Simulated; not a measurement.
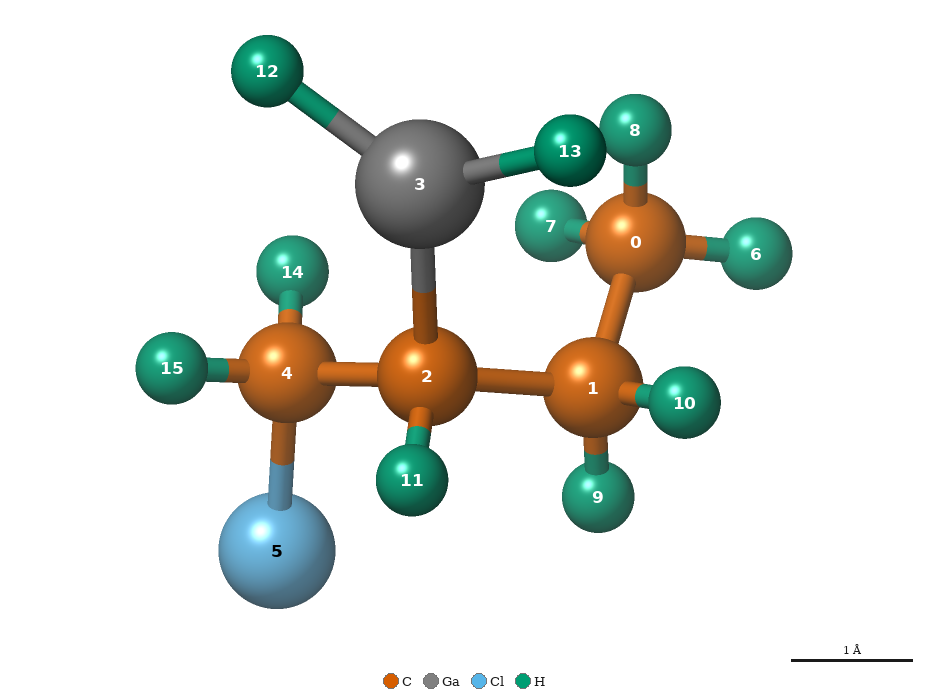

Starting geometry of the run. Atoms are numbered from 0, in the order of the input.

Input:

```yaml
crystal:
  periodic: [false, false, false]
  atoms:
    - {symbol: C, position_ang: [0.356409, -1.632826, 0.563346]}
    - {symbol: C, position_ang: [1.113425, -0.377623, 0.161748]}
    - {symbol: C, position_ang: [0.207960, 0.773153, -0.274321]}
    - {symbol: Ga, position_ang: [-0.868990, 0.225371, -1.864230]}
    - {symbol: C, position_ang: [-0.690820, 1.310635, 0.806105]}
    - {symbol: Cl, position_ang: [0.221094, 1.944909, 2.233815]}
    - {symbol: H, position_ang: [1.039514, -2.437936, 0.841209]}
    - {symbol: H, position_ang: [-0.301718, -1.456594, 1.417409]}
    - {symbol: H, position_ang: [-0.262972, -2.012315, -0.260988]}
    - {symbol: H, position_ang: [1.739182, -0.049814, 0.999213]}
    - {symbol: H, position_ang: [1.797481, -0.616385, -0.658481]}
    - {symbol: H, position_ang: [0.839934, 1.596669, -0.634389]}
    - {symbol: H, position_ang: [-2.392132, 0.599988, -1.990992]}
    - {symbol: H, position_ang: [-0.143403, -0.570730, -3.009425]}
    - {symbol: H, position_ang: [-1.362436, 0.554932, 1.213098]}
    - {symbol: H, position_ang: [-1.292516, 2.148576, 0.456883]}
basis:
  gaussian: {orbitals: "6-31G*"}
hamiltonian: {xc: {name: BLYP}}
md: {timestep: 2 fs, n_steps: 20, ensemble: nve, temperature: 500, initial_velocities: maxwell_boltzmann, seed: 300}
```

It was started with:

```sh
dft run in.yaml --threads 2 --pin off --events-out ev --progress --plain --max-ram 32768MiB --backend cpu
```

Output (its end):

```
mean field -69201.81682153 eV, -2543.1198615152 hartree, gradient 1.3e-5 eV, S^2 0.000000; 1 other end points of the search recorded, 0 dependent functions left out
the calculation of the forces begins
reference -69201.81723115 eV, -2543.1198765683 hartree; 41, 41 occupied and 93, 93 virtual orbitals, 1731 factors
md step    20: t =    40.00 fs  T =   301.9 K  F+E_penalty+E_count = -69201.81682153 eV  E_kin = 0.546402 eV  conserved = -69201.27041937 eV  (50 SCF iters)
Total energy: -69201.81723115 eV, -2543.1198765683 hartree
Atom 0 at     0.252251    -1.671822     0.339520 Å, force    -1.469410     1.629197    -0.781249 eV/Å
Atom 1 at     1.081626    -0.374807     0.103832 Å, force    -1.051891    -0.950967     0.436650 eV/Å
Atom 2 at     0.195604     0.817888    -0.288652 Å, force     1.561586     0.213714     0.166758 eV/Å
Atom 3 at    -0.842506     0.199546    -1.824647 Å, force    -1.058464    -0.699462    -0.574473 eV/Å
Atom 4 at    -0.657159     1.279983     0.819082 Å, force    -2.780128     0.730044     0.729420 eV/Å
Atom 5 at     0.221541     2.022081     2.267483 Å, force     0.342753    -0.029002     0.314576 eV/Å
Atom 6 at     0.763085    -2.527639     0.658644 Å, force     1.438159    -1.351269     0.974252 eV/Å
Atom 7 at    -0.543745    -1.431804     1.098736 Å, force     0.251723    -0.555489    -0.695917 eV/Å
Atom 8 at    -0.176089    -2.045498    -0.642131 Å, force    -0.252972     0.522381     0.600901 eV/Å
Atom 9 at     1.700512    -0.136778     0.939055 Å, force     0.293949     0.359107     1.515924 eV/Å
Atom 10 at     1.819495    -0.549041    -0.615457 Å, force     1.234877    -0.439946    -1.972365 eV/Å
Atom 11 at     0.878955     1.645975    -0.560973 Å, force    -0.149405     0.021842    -0.238005 eV/Å
Atom 12 at    -2.448607     0.024857    -1.764419 Å, force     0.239051     0.233713    -0.028944 eV/Å
Atom 13 at    -0.124405    -0.510405    -3.033080 Å, force     0.196521     0.116836    -0.219239 eV/Å
Atom 14 at    -1.366971     0.501445     1.252647 Å, force     0.870904     0.632161    -0.385263 eV/Å
Atom 15 at    -1.322738     2.120854     0.491821 Å, force     0.332746    -0.432859     0.156975 eV/Å
Dipole moment:     0.020553    -0.179178    -0.291309 e Å
```

The run converged.

Time and hardware: the run behind this (16 atoms in its input) took 69 s of wall time on 2 threads of AMD EPYC 7R13. The host was shared, and the program was a development build.
